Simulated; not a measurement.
## Quasiparticle gap of TeWSe (2H monolayer (Janus))

Aim: the quasiparticle gap of TeWSe (2H monolayer (Janus)), starting from PBEsol.

Program: an electronic-structure code. Level of theory: PBEsol, then G0W0 on it, plane waves, PAW. Results are calculated unless marked as measured.

### Step 1. The starting structure

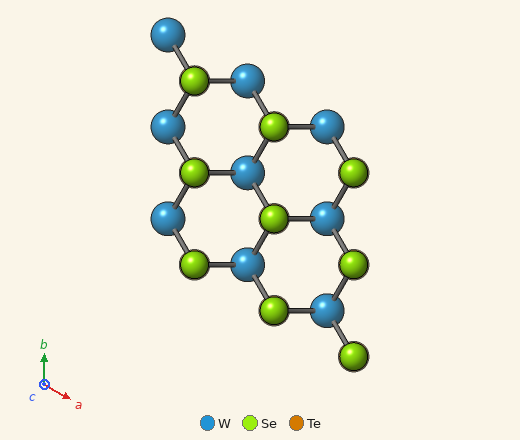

The cell as given, from above (tungsten blue, selenium green, tellurium orange). 3×3×1 cells are drawn.

The cell holds 3 atoms: 1 W, 1 Se and 1 Te. Its edges and angles: a = 3.381 Å, b = 3.381 Å, c = 30.200 Å, α = 90.0°, β = 90.0°, γ = 120.0°. Vacuum lies along c.

The structure was relaxed with PBEsol. The runs that relaxed it are not among those shown. Spin-orbit coupling is left out unless a step names it. The Coulomb interaction is cut off across the vacuum.

The logs state that the PAW files were generated under PBE.

### Step 2. Bands along the symmetry lines

Levels along a band path and on the mesh show where this functional puts the band edges.

This step: DFT, PBEsol, plane waves, PAW; PAW set soft_1.

File input.yaml:

```yaml
crystal:
  lattice:
    - [3.3814410947, 0.0, 0.0]
    - [-1.6907205473, 2.9284138894, 0.0]
    - [0.0, 0.0, 30.2]
  atoms:
    - { symbol: W, position: [0.3333333333, 0.6666666667, 0.5041438532] }
    - { symbol: Se, position: [0.6666666667, 0.3333333333, 0.5577226774] }
    - { symbol: Te, position: [0.6666666667, 0.3333333333, 0.4422773226] }
  periodic: [true, true, false]
kpoints:
  mp_grid: { grid: [6, 6, 1] }
  band_path:
    path:
      - [0, 0, 0]
      - [0.5, 0, 0]
      - [0.3333333333333, 0.3333333333333, 0]
      - [0, 0, 0]
    npoints: 10
hamiltonian:
  xc: pbesol
  pseudopotentials: { kind: paw, paw: { folder: soft_1 }, xc_functional: pbe }
scf:
  occupations: { method: fermi_dirac, width: 0.02 }
  n_extra_bands: 5
output:
  eigenvalues: true
  write_density: true
  write_potential: true
  elf: true
  volumetric_format: npy
```

On the command line:

```console
$ dft run input.yaml --threads 4 --pin off --max-ram 17510MiB --backend cpu --events-out ev --progress --plain --runs-dir out
```

Numbers of over 12 decimals in the logs are rounded to 6 here.

Log:

```text
scf.n_extra_bands = 5 over 23 filled bands (N_el = 46.0): the run solves 28 bands
Engine: dft, aarch64-unknown-linux-gnu
Pseudopotentials: kind: paw
Pseudopotential: W, paw, valence charge 14, recommended cutoff 420 eV (normal), soft_1/W.paw
Pseudopotential: Se, paw, valence charge 16, recommended cutoff 420 eV (normal), soft_1/Se.paw
Pseudopotential: Te, paw, valence charge 16, recommended cutoff 420 eV (normal), soft_1/Te.paw
Functional definition: PBEsol
  exchange = pbesol_x
  correlation = pbesol_c
Crystal: 3 atoms, lattice volume = 299.048 Å³
Basis set: ecut = 420 eV, 5885 PW (Γ)
Bands: 28, of which v1, the nominal top of the filled ones, is band 23 counted from 1 (22 counted from 0)
Symmetry: 6 space group operations
Space group: P3m1 (ITA 156), of the structure as read, at distance tolerance 6.7e-5 Å
k-points: 7 of 36 (time reversal used)
Non-local potential: W, projectors of the file, l = 0: 3, l = 1: 2, l = 2: 2, l = 3: 1
Non-local potential: Se, projectors of the file, l = 0: 2, l = 1: 2, l = 2: 3, l = 3: 1
Non-local potential: Te, projectors of the file, l = 0: 2, l = 1: 2, l = 2: 2, l = 3: 1
PAW form: soft (Blöchl's): semilocal exchange-correlation on the pseudo side does not see the compensation charge
PAW frozen core: W, regenerated for the run's functional, and the local potential with it (the file was generated under x = pbe(κ = 0.804, μ = 0.219515), c = pbe(β = 0.066725))
PAW frozen core: Se, regenerated for the run's functional, and the local potential with it (the file was generated under x = pbe(κ = 0.804, μ = 0.219515), c = pbe(β = 0.066725))
PAW frozen core: Te, regenerated for the run's functional, and the local potential with it (the file was generated under x = pbe(κ = 0.804, μ = 0.219515), c = pbe(β = 0.066725))
PAW one-centre angular grid: W, 590 points (default); XC on 64 Gauss nodes
PAW one-centre angular grid: Se, 590 points (default); XC on 64 Gauss nodes
PAW one-centre angular grid: Te, 590 points (default); XC on 64 Gauss nodes
Initial density: superposition of atomic densities (neutral atoms: chi_scale 0, normalization atom)
Initial wavefunctions: pseudopotential atomic-orbital guess
Functional: x = pbesol(κ = 0.804, μ = 0.123457), c = pbesol(β = 0.046)
SCF iter   1: F=—  HF=-22584.721920 eV  |F-HF|=—  |Δ(HF+E_count)|=         —  Δρ=1.50e-2  dr2=2.52e0  ethr=3.10e-3  ⟨swp⟩=17.3  Hψ=1564  notcnv=0
preconditioner: auto → Resta (q_TF=auto, 1.997 Å⁻¹)  ε∞=2.2  [insulator: Δε(μ)=1.303 eV  Ē_g=8.445 eV  σ=0.020 eV  W_gap=1.00  n_scr=18 (ndim 8)  ℏωp=9.1 eV  f_vac=0.748  D(μ)=0.00/eV (n_scr^D=0)  ε∞_Penn≈2.2  vacuum switching on, ρ_ref=5.2e-3 e/Å³]
SCF iter   2: F=—  HF=-22584.678061 eV  |F-HF|=—  |Δ(HF+E_count)|=   4.39e-2  Δρ=1.37e-2  dr2=4.18e0  ethr=3.10e-3  ⟨swp⟩=4.9  Hψ=409  notcnv=0  defer=7
SCF iter   3: F=—  HF=-22584.333384 eV  |F-HF|=—  |Δ(HF+E_count)|=   3.45e-1  Δρ=6.81e-3  dr2=4.92e-1  ethr=3.10e-3  ⟨swp⟩=4.3  Hψ=400  notcnv=0  defer=7
SCF iter   4: F=—  HF=-22584.287385 eV  |F-HF|=—  |Δ(HF+E_count)|=   4.60e-2  Δρ=3.44e-3  dr2=1.09e-1  ethr=1.07e-3  ⟨swp⟩=3.6  Hψ=342  notcnv=0  defer=7
SCF iter   5: F=—  HF=-22584.274405 eV  |F-HF|=—  |Δ(HF+E_count)|=   1.30e-2  Δρ=1.40e-3  dr2=4.76e-3  ethr=2.37e-4  ⟨swp⟩=3.1  Hψ=337  notcnv=0  defer=7
SCF iter   6: F=—  HF=-22584.274514 eV  |F-HF|=—  |Δ(HF+E_count)|=   1.09e-4  Δρ=4.37e-4  dr2=1.00e-3  ethr=1.03e-5  ⟨swp⟩=3.6  Hψ=471  notcnv=0  defer=7
SCF iter   7: F=—  HF=-22584.274510 eV  |F-HF|=—  |Δ(HF+E_count)|=   3.99e-6  Δρ=1.40e-4  dr2=5.27e-5  ethr=2.17e-6  ⟨swp⟩=2.9  Hψ=305  notcnv=0  defer=7
SCF iter   8: F=—  HF=-22584.274530 eV  |F-HF|=—  |Δ(HF+E_count)|=   2.01e-5  Δρ=3.82e-5  dr2=4.97e-6  ethr=1.15e-7  ⟨swp⟩=3.4  Hψ=330  notcnv=0  defer=7
SCF iter   9: F=—  HF=-22584.274535 eV  |F-HF|=—  |Δ(HF+E_count)|=   5.27e-6  Δρ=8.37e-6  dr2=4.46e-7  ethr=1.08e-8  ⟨swp⟩=3.7  Hψ=426  notcnv=0  defer=7
SCF iter  10: F=-22584.274535 eV  HF=-22584.274535 eV  |F-HF|=2.70e-8  |Δ(HF+E_count)|=   1.74e-7  Δρ=3.05e-6  dr2=3.35e-8  ethr=2.17e-10  ⟨swp⟩=17.1  Hψ=915  notcnv=0
SCF 1 converged in 10 iterations: F = -22584.274535 eV  dr2 = 3.35e-8
  greatest PAW one-centre occupation: 1.000 electrons in one spin orbital (limit 2), on the Se atom at site 1 (counted from 0), in its partial waves of l = 2
NSCF: frozen V_eff on 31 k-points
WARN: The output density's exchange-correlation potential varies sharply where the density is thin. Do not read a vacuum level from v_tot or v_xc, or from such a field of the output density. On a cell that repeats whose density bears no net charge and no dipole along the vacuum's axis use v_es (v_loc + v_h of the components); under efield.dipole_correction with no amplitude use v_es + v_field, which holds any externa [...]
SCF converged after 10 iterations
Free energy (F): -22584.274535 eV
Harris-Foulkes:  -22584.274535 eV  (|F-HF|=2.70e-8)
Internal energy: -22584.274535 eV  (E = F + TS)
E sigma→0 (E₀):  -22584.274535 eV
Fermi energy:    -4.252568 eV
--- Per-component energies (eV) ---
  E_band       = -1533.241468
  E_kinetic    = 707.612891
  E_local      = -116435.121532  (includes V_loc(G=0)·N_el)
  E_nonlocal   = -305.801779
  E_hartree    = 57837.931300
  E_xc         = -472.538094
  E_vxc        = -424.134284  (∫ρ·V_xc dr)
  E_paw        = -15132.236845  (= ΣΔE_a)
  E_vpaw       = -751.635479  (= ΣTr[D̂ρ^β])
  E_aug_tail   = -0.000125  (compensation charges beyond the density's cutoff)
  E_ewald      = 51214.274528
  E_core_change = 1.605121  (= ΣΔE_core)
  E_smearing   = -0.000000  (= −TS)
  E_closure    = -0.000000  (closes the sum)
  Σ components = -22584.274535   (vs F -22584.274535, Δ=0.00e0)
--- Band table (eV; the first three rows and the last of 7) ---
  k-point 0: bands = [... 19 lower, -7.1727, -5.7776, -5.7776, -5.2554, -1.9872 (-1.9872°), -1.9872 (-1.9872°), -1.1517, -1.1517, ... 1 higher]
  k-point 1: bands = [... 19 lower, -7.0195, -6.2426, -6.1143, -5.4014, -2.8090, -2.3693, -2.1147, -1.1818, ... 1 higher]
  k-point 2: bands = [... 19 lower, -7.4383, -6.8680, -6.0840, -5.7570, -3.1600, -2.7177, -1.7598, -0.7446, ... 1 higher]
  k-point 6: bands = [... 19 lower, -8.4134, -8.2951, -7.0500, -4.9940, -3.4973, -2.5599, -1.6140, -0.2086, ... 1 higher]
  ° read free of the cell's end (the report's vacuum.weakly_bound_levels)
```

It took 5.3 s on 4 threads of Arm Neoverse V1, shared host; peak memory 0.59 GiB.

This step gave:

```
filled bands                    : 23
gap                             : 1.496 eV
valence top at                  : K
conduction bottom at            : k = (0.200, 0.200, 0.000)
least direct gap                : 1.497 eV
cell height                     : 30.20 Å
thickness between outer atoms   : 3.486 Å
ionisation potential (top face) : 5.329 eV
electron affinity (top face)    : 3.832 eV
```

Over mesh and path the gap is 1.496 eV, from k = (0.333, 0.333, 0.000) to k = (0.200, 0.200, 0.000), and equal within 1 meV to the least direct gap at k = (0.333, 0.333, 0.000). The program's warnings for this run: xc potential rough in thin density.

The electronic bands at the labelled points (eV, zero at the top of the highest nominally filled band):

```tsv
point	band 20	band 21	band 22	band 23	band 24	band 25	band 26	band 27
Γ	-2.18	-0.78	-0.78	-0.26	3.01	3.01	3.84	3.84
M	-2.73	-1.99	-0.91	-0.48	2.26	2.37	3.33	4.19
K	-3.42	-3.30	-2.06	0.00	1.50	2.43	3.38	4.79
Γ	-2.18	-0.78	-0.78	-0.26	3.01	3.01	3.84	3.84
```

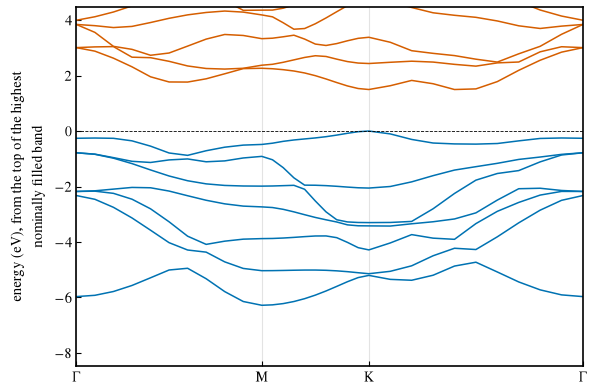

Electronic bands along the path; lines of filled and empty bands in two colours.

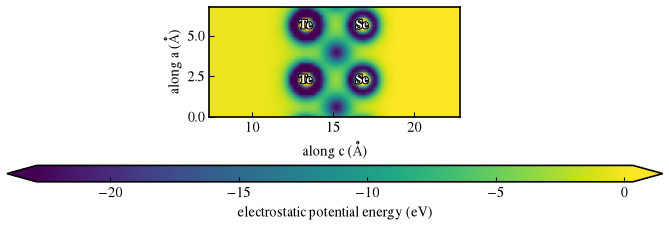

Electrostatic potential energy in the ca plane at fractional y = 0.333, with atoms of Se and Te within 0.2 Å of it. With pseudopotentials it is smooth inside the atoms' cores, unlike the true potential. The far vacuum is left out of the map.

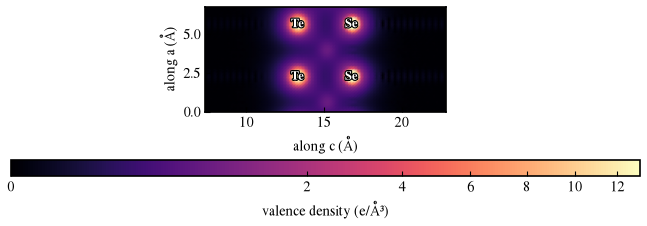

Valence density in the ca plane at fractional y = 0.333, with atoms of Se and Te within 0.2 Å of it. It is the smooth field of the valence electrons, not physical close to the nuclei. The colour scale is stretched toward low values. The far vacuum is left out of the map.

### Step 3. The quasiparticle correction

G0W0 replaces the xc potential by a self-energy built once from the orbitals of the start. Levels are corrected in the window of bands that the input names, at points of the mesh.

This step: G0W0 on PBEsol, plane waves, PAW; PAW set soft_1.

input.yaml, the sections that differ from step 2:

```yaml
kpoints:
  mp_grid: { grid: [6, 6, 1] }
scf:
  occupations: { method: fixed }
  convergence: { dr2_threshold: 1.0e-10 }
gw:
  n_empty_bands: 579
  ecut_chi: 90.0
  qp_bands: [v2, c2]
  qp_kpoints: band_edges
  screening: { model: contour_deformation }
# crystal, hamiltonian: as in step 2
# output: removed
```

Log:

```text
[...]
Crystal: 3 atoms, lattice volume = 299.048 Å³
Basis set: ecut = 420 eV, 5885 PW (Γ)
Bands: 28, of which v1, the nominal top of the filled ones, is band 23 counted from 1 (22 counted from 0)
Symmetry: 6 space group operations
[...]
k-points: 7 of 36 (time reversal used)
[...]
SCF iter   1: F=—  HF=-22584.727456 eV  |F-HF|=—  |Δ(HF+E_count)|=         —  Δρ=1.50e-2  dr2=2.51e0  ethr=3.10e-3  ⟨swp⟩=7.9  Hψ=974  notcnv=0  defer=20
[...]
SCF iter  14: F=-22584.274535 eV  HF=-22584.274535 eV  |F-HF|=1.46e-11  |Δ(HF+E_count)|=  3.64e-11  Δρ=6.94e-8  dr2=5.02e-11  ethr=1.00e-12  ⟨swp⟩=17.6  Hψ=1189  notcnv=0
SCF 1 converged in 14 iterations: F = -22584.274535 eV  dr2 = 5.02e-11
[...]
NSCF: frozen V_eff on 7 k-points
G₀W₀ screening: q 1/7
[... further progress lines ...]
SCF converged after 14 iterations
Free energy (F): -22584.274535 eV
[...]
Internal energy: -22584.274535 eV  (E = F + TS)
E sigma→0 (E₀):  -22584.274535 eV
Fermi energy:    -4.993589 eV
[...]
--- Band table (eV; the first three rows and the last of 7) ---
  k-point 0: bands = [... 19 lower, -7.1723, -5.7772, -5.7772, -5.2549, -1.9868 (-1.9868°), -1.9868 (-1.9868°), -1.1513, -1.1513, ... 1 higher]
  k-point 1: bands = [... 19 lower, -7.0191, -6.2422, -6.1139, -5.4009, -2.8086, -2.3688, -2.1143, -1.1814, ... 1 higher]
  k-point 2: bands = [... 19 lower, -7.4378, -6.8676, -6.0835, -5.7566, -3.1595, -2.7173, -1.7593, -0.7441, ... 1 higher]
  k-point 6: bands = [... 19 lower, -8.4130, -8.2947, -7.0495, -4.9936, -3.4969, -2.5594, -1.6136, -0.2082, ... 1 higher]
  ° read free of the cell's end (the report's vacuum.weakly_bound_levels)
--- G₀W₀: contour deformation, 7 samples at zero and on the imaginary axis and 2 off it, 36 q-points, 579 empty bands' worth ---
  eigenvalues of the whole cell's RPA ε∞ on this k-mesh (on a slab, of 1 + 4πα/V) = 1.1889, 4.5965, 4.5965; static W/v taken at q = 0 is 0.425456
  gw.qp_kpoints: band_edges: 7 of 7 stored k-points solved, in 1 pass; an edge of the gap read off the rows below is read off those points alone
    ik  band        ε_KS         Σx   Σc(E_QP)       V_xc       Z   E_QP_lin       E_QP  E_QP is
     0    22     -5.7772   -19.7593     0.8984   -18.7279  0.7233    -5.9107    -5.9102  root
     0    23     -5.2549   -17.6571     0.7460   -16.6861  0.7212    -5.4814    -5.4800  root
     0    24     -1.9868   -13.7653    -3.8601   -18.1048  0.7165    -1.4977    -1.5075  root
     0    25     -1.9868   -13.7653    -3.8601   -18.1048  0.7165    -1.4977    -1.5075  root
     1    22     -6.1139   -19.3111     1.1204   -18.0275  0.7168    -6.2781    -6.2772  root
     1    23     -5.4009   -18.2473     0.9238   -17.1084  0.7189    -5.6175    -5.6161  root
     1    24     -2.8086   -12.3501    -3.6572   -16.4234  0.7302    -2.3861    -2.3925  root
     1    25     -2.3688   -13.2853    -3.9217   -17.7383  0.7322    -1.8267    -1.8376  root
     2    22     -6.0835   -17.9994     1.2020   -16.5865  0.7083    -6.2962    -6.2945  root
     2    23     -5.7566   -18.3461     1.1579   -16.9221  0.7285    -6.0249    -6.0227  root
     2    24     -3.1595   -13.1367    -3.7903   -17.3842  0.7238    -2.6950    -2.7024  root
     2    25     -2.7173   -14.8717    -3.9387   -19.3100  0.7120    -2.2078    -2.2177  root
     3    22     -5.9073   -17.3083     1.2059   -15.8066  0.7207    -6.2061    -6.2030  root
     3    23     -5.4772   -17.4704     1.1574   -15.9740  0.7395    -5.8196    -5.8161  root
     3    24     -2.7312   -16.2289    -4.3204   -21.1217  0.7004    -2.1448    -2.1587  root
     3    25     -2.6207   -13.3209    -4.1680   -17.9545  0.7108    -2.1453    -2.1551  root
     4    22     -6.2787   -17.5337     1.5385   -15.5923  0.7293    -6.6877    -6.6817  root
     4    23     -5.4654   -18.7743     0.9712   -17.6073  0.7188    -5.6623    -5.6612  root
     4    24     -3.4747   -12.8716    -3.4510   -16.7553  0.7324    -3.0363    -3.0420  root
     4    25     -2.6542   -14.1168    -4.0979   -18.7062  0.7125    -2.1525    -2.1627  root
     5    22     -6.8024   -18.0027     1.8959   -15.6865  0.7145    -7.2299    -7.2226  root
     5    23     -5.3517   -17.8418     0.6774   -16.9751  0.7222    -5.5421    -5.5411  root
     5    24     -3.0726   -13.9492    -3.7534   -18.1626  0.7192    -2.6050    -2.6126  root
     5    25     -2.4810   -15.5305    -4.4788   -20.5641  0.6977    -1.9111    -1.9262  root
     6    22     -7.0495   -18.7288     2.0128   -16.3332  0.7034    -7.4386    -7.4324  root
     6    23     -4.9936   -17.8101     0.2609   -17.4140  0.7223    -5.1292    -5.1288  root
     6    24     -3.4969   -15.1852    -3.7498   -19.4602  0.7158    -2.9628    -2.9717  root
     6    25     -2.5594   -12.7463    -3.8578   -17.0973  0.7293    -2.0575    -2.0664  root
```

It took 8.9 min on 4 threads; peak memory 6.1 GiB.

This step gave:

```
bands summed                                    : 602
plane waves in the screening matrix             : 605
q-points in the mesh                            : 36
G0W0 gap over the corrected points              : 2.087 eV
k of the valence top                            : 0.3333, 0.3333, 0
k of the conduction bottom                      : 0.1667, 0.1667, 0
starting gap on the mesh                        : 1.497 eV
Z at the valence top                            : 0.7223
Z at the conduction bottom                      : 0.7324
least direct G0W0 gap over the corrected points : 2.157 eV
```

Over all 7 irreducible mesh points the G0W0 gap is 2.087 eV, from k = (0.333, 0.333, 0.000) to k = (0.167, 0.167, 0.000). The PBEsol gap of this run on the mesh is 1.497 eV. Other states bound it: the two that bound the G0W0 gap lie 1.519 eV apart in PBEsol, so state for state the correction is 2.087 − 1.519 = +0.568 eV, while gap against gap it is 2.087 − 1.497 = +0.590 eV.

Labels follow the order of the start: v1 is the top filled band, c1 the lowest empty one; levels that stay degenerate share a row, the window can cut a multiplet, doubted levels are not marked in this list, bands outside the window were not corrected, and the list may be a part of the corrected levels. Levels before and after the correction, in eV, zero at the valence-band top of each column:

```tsv
	conduction bottom	valence top
Kohn-Sham	1.50	0.00
G0W0	2.09	0.00
```

```tsv
	level	occupation	energy (eV)
Kohn-Sham	(0.167 0.167 0) v2	2	-1.285
Kohn-Sham	(0.167 0.167 0) v1	2	-0.472
Kohn-Sham	(0.167 0.167 0) c1	0	1.519
Kohn-Sham	(0.167 0.167 0) c2	0	2.339
Kohn-Sham	(0.333 0.333 0) v2	2	-2.056
Kohn-Sham	(0.333 0.333 0) v1	2	0.000
Kohn-Sham	(0.333 0.333 0) c1	0	1.497
Kohn-Sham	(0.333 0.333 0) c2	0	2.434
G0W0	(0.167 0.167 0) v2	2	-1.553
G0W0	(0.167 0.167 0) v1	2	-0.532
G0W0	(0.167 0.167 0) c1	0	2.087
G0W0	(0.167 0.167 0) c2	0	2.966
G0W0	(0.333 0.333 0) v2	2	-2.304
G0W0	(0.333 0.333 0) v1	2	0.000
G0W0	(0.333 0.333 0) c1	0	2.157
G0W0	(0.333 0.333 0) c2	0	3.062
```

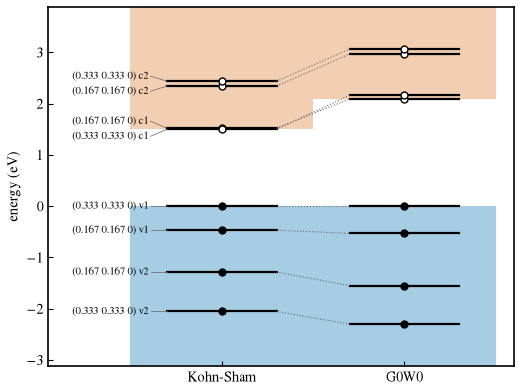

Levels before and after the correction. Shaded: valence and conduction bands. Filled marks are occupied levels, open marks empty ones.

The parts of the quasiparticle energy for the two states that bound the G0W0 gap, in eV on the run's own scale (QP = start + Σx + Σc − Vxc, with Σc at the quasiparticle energy):

```tsv
edge	k	band	start	Σx	Σc	Vxc	Z	QP
valence top	(0.333, 0.333, 0.000)	23	−4.994	−17.810	0.261	−17.414	0.722	−5.129
conduction bottom	(0.167, 0.167, 0.000)	24	−3.475	−12.872	−3.451	−16.755	0.732	−3.042
```

[end of part 1 of 2]

[Paths, hosts, dates, memory and timing lines, banners, echoed tables and standing remarks are left out of the program output.]

[Logs are printed without paths, hosts, clocks, repeated set-up lines and the standing remarks that a program may print on its own settings, such as how far it seeks lower states.]

[Runs of the session that timed out or met a known fault of the program may be left out.]

[Cells called generated may have been cut or substituted from an entry of the Crystallography Open Database or the Materials Project.]

[Hosts, paths, dates, database ids (printed as entryN), source tags and the programs' standing remarks are cut or masked in the printed files.]
